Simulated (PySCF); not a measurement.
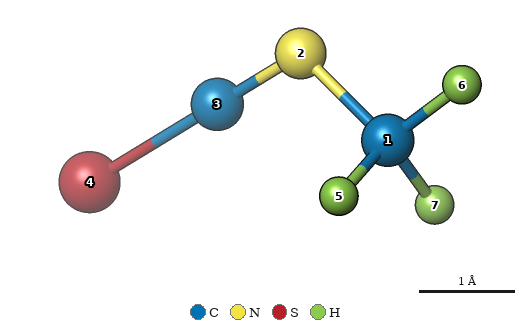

C2H3NS, before the relaxation. A ball-and-stick model, seen from a free direction.

The start comes from MMFF94s.

The calculation used PBE0-D3(BJ)/def2-SVP geometry optimisation, gas phase (PySCF).

```xyz
7

C    -0.8822    0.0142    0.1327
N     0.2991    0.8779    0.1639
C     1.3190    0.2978    0.1355
S     2.8823   -0.5900    0.0920
H    -0.9222   -0.5819   -0.7867
H    -1.7812    0.6384    0.1625
H    -0.9149   -0.6564    0.9996
```

Question: Where does the relaxation end?

Answer: Over 11 geometry steps the energy falls by 1.308 eV. The largest force component goes from 8.7 to 0.021 eV/Å. The largest move after the best rigid fit is that of N2, 0.86 Å. By element the largest moves are N 0.86 Å, S 0.75 Å, H 0.49 Å, C 0.36 Å. Near-neighbour distances that change, for instance: C3–S4 1.798 → 1.587 Å, C1–N2 1.464 → 1.398 Å, C1–H6 1.095 → 1.102 Å, N2–C3 1.174 → 1.181 Å. Among the angles between lasting bonds that change: C1–N2–C3 114.2° → 179.3°. The run took of the order of 17 core-seconds on a shared host.

Step by step:

| step | E − E(0), eV | largest force component, eV/Å |
| --- | --- | --- |
| 0 | 0.0000 | 8.7055 |
| 1 | -0.7643 | 5.0066 |
| 2 | -1.0990 | 2.5291 |
| 3 | -1.1968 | 0.9408 |
| 4 | -1.2397 | 0.6614 |
| 5 | -1.2880 | 0.2612 |
| 6 | -1.2984 | 0.1816 |
| 7 | -1.3050 | 0.1072 |
| 8 | -1.3071 | 0.0976 |
| 9 | -1.3079 | 0.0814 |
| 10 | -1.3081 | 0.0273 |
| 11 | -1.3082 | 0.0213 |

The structure at the end:

```xyz
7

C    -0.9952   -0.0348    0.1311
N     0.4019    0.0233    0.1278
C     1.5822    0.0579    0.1244
S     3.1685    0.1065    0.1200
H    -1.3682   -0.5280   -0.7813
H    -1.4284    0.9776    0.1753
H    -1.3608   -0.6026    1.0023
```

The end point in the same view:

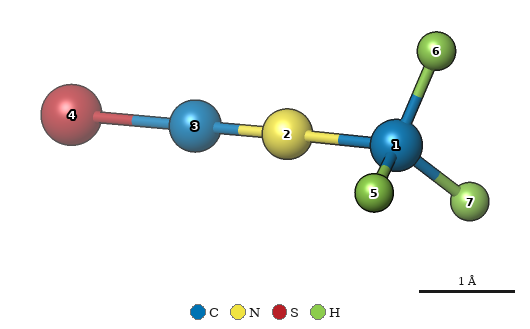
